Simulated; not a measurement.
A series of calculations on CH$_{5}$AlF$_{2}$

## 1. Relaxation

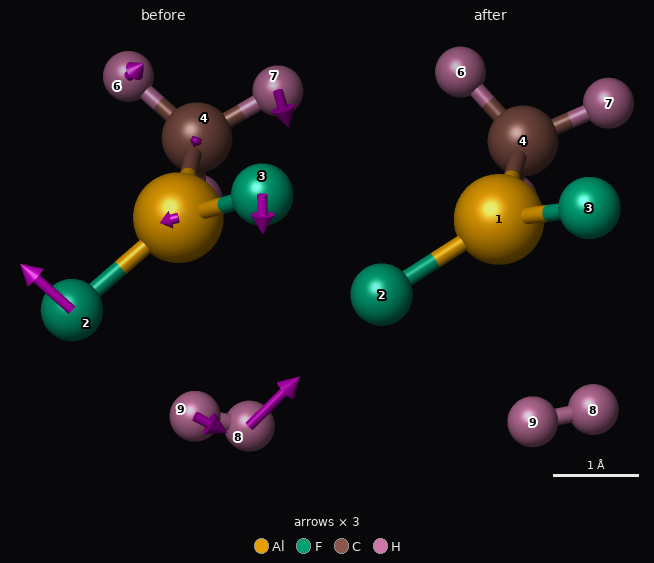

The structure of CH5AlF2 before (left) and after (right) a relaxation, at one scale. The purple arrows give the displacements, 3 times their true length.

The picture is a ball-and-stick view, seen from a free direction.

The run was meant to prepare an end point of a later path (reaction) calculation, from a guessed geometry; whether the relaxed structure still is that end point isn't judged here.

These are results of an electronic-structure code, RKS PBE/6-31G*, not measurements.

Input
```yaml
crystal:
  periodic: [false, false, false]
  atoms:
    - { symbol: Al, position_ang: [-0.010785, 0.237342, 0.016391] }
    - { symbol: F, position_ang: [0.053768, 0.294303, 1.697568] }
    - { symbol: F, position_ang: [1.459818, 0.41701, -0.750994] }
    - { symbol: C, position_ang: [-1.687957, 0.069293, -0.956437] }
    - { symbol: H, position_ang: [-2.256956, -0.7938, -0.569718] }
    - { symbol: H, position_ang: [-2.333525, 0.958986, -0.858127] }
    - { symbol: H, position_ang: [-1.505298, -0.091954, -2.030926] }
    - { symbol: H, position_ang: [0.044351, -2.371764, 0.921549] }
    - { symbol: H, position_ang: [0.049283, -1.802915, 1.351194] }
basis:
  gaussian: { orbitals: "6-31G*" }
hamiltonian:
  xc: pbe
relax:
  f_tol: 0.03
  max_steps: 50
```

Run as
```bash
dft run input.yaml --threads 1 --pin off --max-ram 2048MiB --backend cpu --events-out ev --progress --plain --runs-dir out
```

Question: Summarise the run.

Answer: The largest move after the best rigid fit is that of H8, 0.29 Å. Largest moves by element: H 0.29 Å, F 0.27 Å, Al 0.08 Å, C 0.04 Å. Among the contacts that change: H8–H9 0.713 → 0.754 Å, Al1–F2 1.683 → 1.672 Å. Among the angles between lasting bonds that change: Al1–C4–H6 113.0° → 110.7°. Over 8 accepted moves (9 points after the start) the energy falls by 0.067 eV. The largest force component goes from 1.4 to 0.019 eV/Å. The line search rejected the trial step at point 2 of the run, counted from 0.

## 2. Relaxation

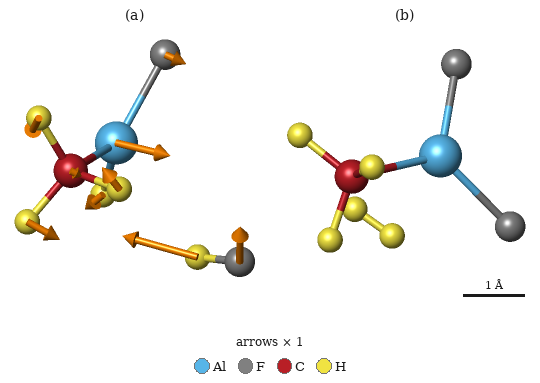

The structure of CH5AlF2 before (left) and after (right) a relaxation, at one scale. The orange arrows give the displacements, at their true length.

The picture is a ball-and-stick view, seen from a free direction.

The run was meant to prepare an end point of a later path (reaction) calculation, from a guessed geometry; whether the relaxed structure still is that end point isn't judged here.

These are results of RKS PBE/6-31G*, not measurements. Set-up: no spin polarisation; force threshold 0.03 eV/Å; at most 50 steps.

**Summarise the run.**

After 30 accepted moves (35 points after the start) the energy has fallen by 174.3 kJ/mol. The largest force component goes from 0.58 to 0.011 eV/Å. The line search rejected the trial steps at points 13, 18, 23, 26, 28 of the run, counted from 0. The forces were under the threshold at step 20 (counted from 0), but the run went on from there. The atom that moves furthest after the best rigid fit is an H atom (1.33 Å). Largest moves by element: H 1.33 Å, Al 1.02 Å, F 0.88 Å, C 0.21 Å. Near-neighbour distances that change, for instance: F–H 0.941 → 2.535 Å, Al–F 2.875 → 1.671 Å, H–H 1.862 → 0.754 Å, Al–H 1.579 → 2.626 Å. New bonds form, among them: Al–F (2.88 → 1.67 Å), H–H (1.86 → 0.75 Å). Bonds break, among them: Al–H (1.58 → 2.63 Å), F–H (0.94 → 2.53 Å). The run took 82 s on 1 thread of Arm Neoverse V1 (shared host), peak memory 0.14 GiB.

## 3. Path

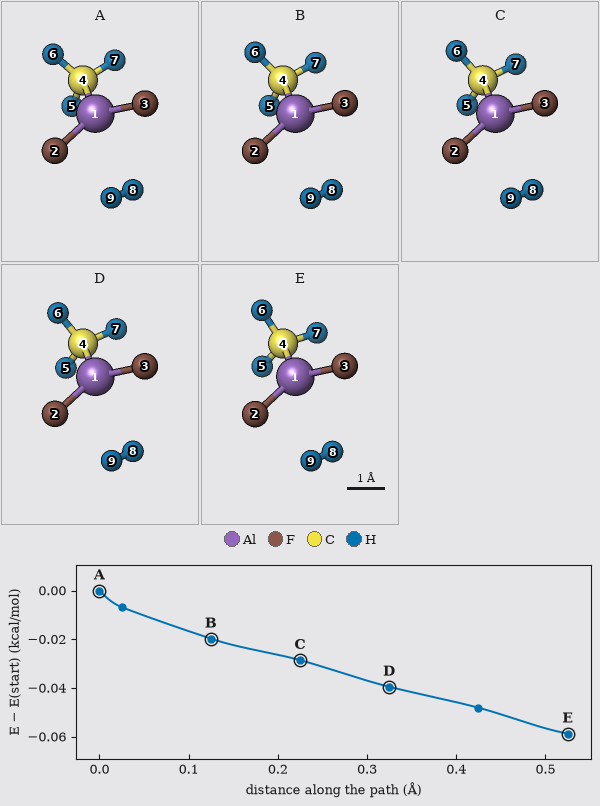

A nudged-elastic-band calculation for CH₅AlF₂, made up at the start of CH$_{3}$AlF$_{2}$ and H$_{2}$. Images are numbered from 0 (start) to 6 (end). Frames A to E are images 0, 2, 3, 4, 6. A ball-and-stick model, seen from a free direction.

Method: RKS PBE/6-31G*. Settings: 5 movable images; climbing image; force threshold 0.05 eV/Å; iteration limit 60; starting path through a guess of the saddle point.

Describe the mechanism and the energy profile.

Answer. No bond forms or breaks between the ends. No barrier shows: the energy is highest at the start, and the end lies 0.06 kcal/mol below the start. The band converged in 17 iterations. The largest component of the band force went from 2.8 to 0.032 eV/Å.

Limits of the set-up: the start holds two separate molecules, 2.5 Å apart at their closest, whose relative position is a soft coordinate and is computed without a dispersion correction.
